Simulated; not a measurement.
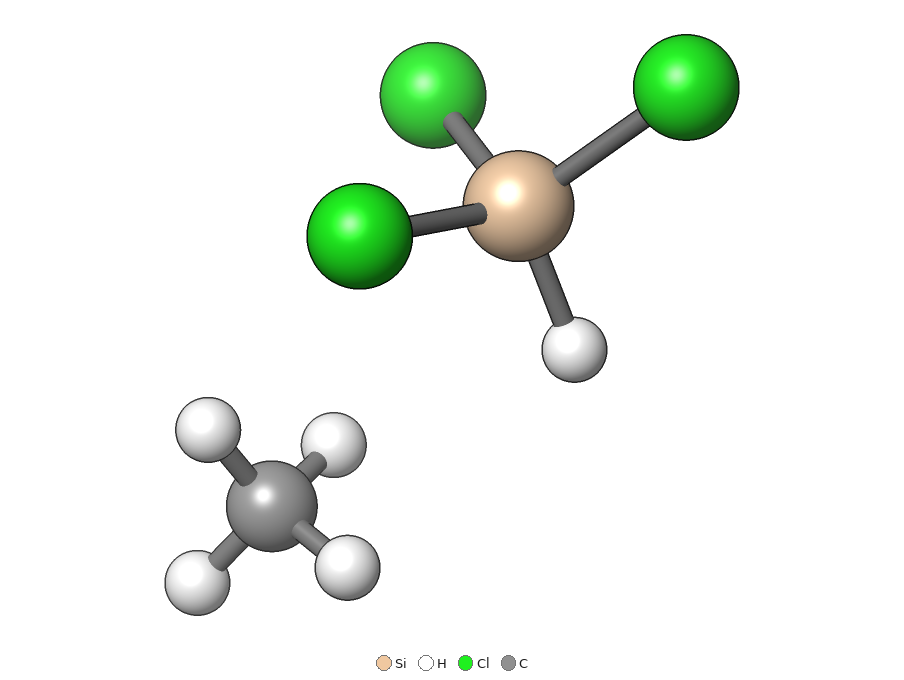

The computed structure is the end point of a PBE0-D4/def2-TZVP optimisation. No frequency run is at hand to confirm it as a minimum. Level of theory: RKS PBE0-D4/def2-TZVPP.

Computed properties:

The species is CH₅Cl₃Si.
- HOMO energy (Kohn–Sham orbital): −9.37 eV
- LUMO energy (Kohn–Sham orbital): −0.05 eV
- HOMO–LUMO gap: 9.32 eV
- dispersion correction: −22.5 kJ/mol

Time and hardware: the PBE0-D4/def2-TZVPP run behind this (10 atoms in its input) needed 6 s of wall time on 8 threads of Intel Xeon at 2.5 GHz. The host was shared, and the program was a development build.
